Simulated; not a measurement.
# BH5O2Si: the cost of one run

Computed with an electronic-structure code, Gaussian basis. Level: PBE0-D4/def2-TZVP structures, single points in def2-TZVPP, no counterpoise correction.

Levels: SPW92, PBE-D4, BLYP-D4, r2SCAN-D4, B97M-V, PBE0-D4, B3LYP-D4, r2SCAN0-D4, BHLYP-D4, CAM-B3LYP-D4, wB97X-V, wB97M-V, B2PLYP, PBE-QIDH, RPA on PBE, Hartree-Fock, MP2, CCSD, CCSD(T).

Correlated methods freeze the cores. B3LYP uses VWN-RPA correlation. B2PLYP carries no dispersion term here.

94 further runs of the same task are left out: 94 set aside as unsound or not needed. Runs told in other sessions of the task aren't counted.

## (1) Where the work starts

The complex: 11 atoms, charge 0, spin multiplicity 1.

Atoms are counted from 1 here; the program's logs count them from 0.

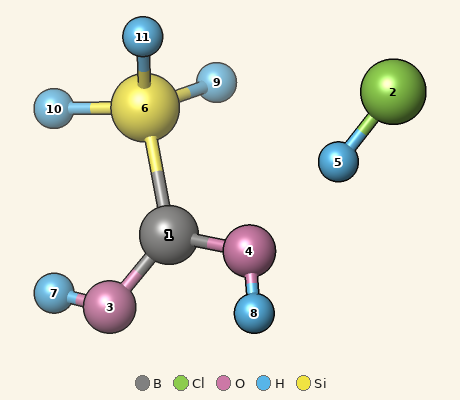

The starting geometry (boron grey, chlorine green, oxygen pink, hydrogen blue, silicon yellow); atoms are numbered from 1 in the order of the file.

Coordinates:

```mol
BClH6O2Si
  3D, bonds by distance, orders not assigned

 11  9  0  0  0  0  0  0  0  0999 V2000
   -0.7375    0.1717    0.4209 B   0  0
    2.2411    1.9659   -1.5551 Cl  0  0
   -1.8951    0.0231    1.1208 O   0  0
   -0.3917    1.4506    0.0790 O   0  0
    1.1376    1.8568   -0.8815 H   0  0
    0.4747   -1.3689   -0.1302 Si  0  0
   -2.1053   -0.8858    1.3434 H   0  0
   -1.0276    2.1091    0.3836 H   0  0
    1.8308   -1.2227    0.4594 H   0  0
   -0.1200   -2.6436    0.3686 H   0  0
    0.5928   -1.4560   -1.6089 H   0  0
  1  3  8  0
  1  4  8  0
  1  6  8  0
  2  5  8  0
  3  7  8  0
  4  8  8  0
  6  9  8  0
  6 10  8  0
  6 11  8  0
M  END
```

Its parts: BH5O2Si holds atoms 1, 3, 4, 6, 7, 8, 9, 10, 11; HCl holds atoms 2, 5. Each part counts its atoms afresh in its own runs.

## (2) Relaxing BH5O2Si alone

Contents of relax-a/in.yaml:

```yaml
crystal:
  periodic: [false, false, false]
  atoms:
    - {symbol: B, position_ang: [-0.737534, 0.171725, 0.420866]}
    - {symbol: O, position_ang: [-1.895096, 0.023130, 1.120823]}
    - {symbol: O, position_ang: [-0.391653, 1.450552, 0.078970]}
    - {symbol: Si, position_ang: [0.474725, -1.368869, -0.130181]}
    - {symbol: H, position_ang: [-2.105254, -0.885821, 1.343410]}
    - {symbol: H, position_ang: [-1.027618, 2.109091, 0.383567]}
    - {symbol: H, position_ang: [1.830807, -1.222660, 0.459426]}
    - {symbol: H, position_ang: [-0.119958, -2.643599, 0.368594]}
    - {symbol: H, position_ang: [0.592816, -1.456033, -1.608885]}
basis:
  gaussian: {orbitals: def2-TZVP}
hamiltonian: {xc: pbe0, dispersion: d4}
relax: {f_tol: 0.005, max_steps: 200}
```

Started as:

```sh
$ dft run in.yaml --threads 8 --pin off --events-out ev --progress --plain --max-ram 19148MiB
```

**Question.** How long does this run take on 8 threads of Intel Xeon Platinum 8175M at 2.50GHz, shared host?

About 9 s.
